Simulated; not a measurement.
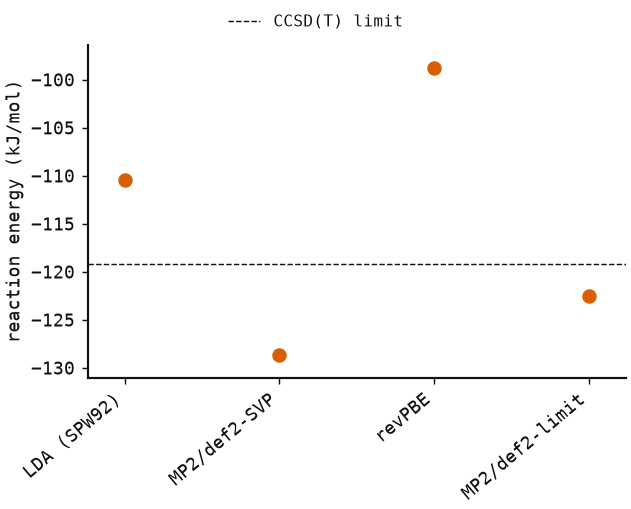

Electronic reaction energy of CH₆AlBO (BO[CH2][AlH2]) + CH₅BFN (CB(N)F) → CH₆AlBFN (CB(F)[NH][AlH2]) + CH₅BO (BOC) (SMILES in brackets) at several levels (functionals in def2-TZVPP unless a basis is named), isolated molecules at PBE0-D4 triple-zeta geometries, minima by their frequencies, no zero-point or thermal terms. The line is frozen-core CCSD(T) at the basis limit (MP2 extrapolated from triple and quadruple zeta, plus CCSD(T) less MP2 in a smaller set). The distance of MP2/def2-SVP to the limit includes basis error.

> What do zero-point energy and temperature add?

Zero-point change 3.8 kJ/mol; at 298.15 K and 1 bar the CCSD(T) limit plus thermal terms gives an enthalpy of reaction of −116.7 and a free energy of −110.2 kJ/mol (harmonic PBE0-D4 modes, ideal gas).

> Give the values.

```
         level  kJ/mol  less CCSD(T) limit
   LDA (SPW92)  −110.5                 8.7
  MP2/def2-SVP  −128.7                −9.5
        revPBE   −98.8                20.4
MP2/def2-limit  −122.6                −3.4
 CCSD(T) limit  −119.2                 0.0
```

Caveats: one conformer of each flexible molecule.
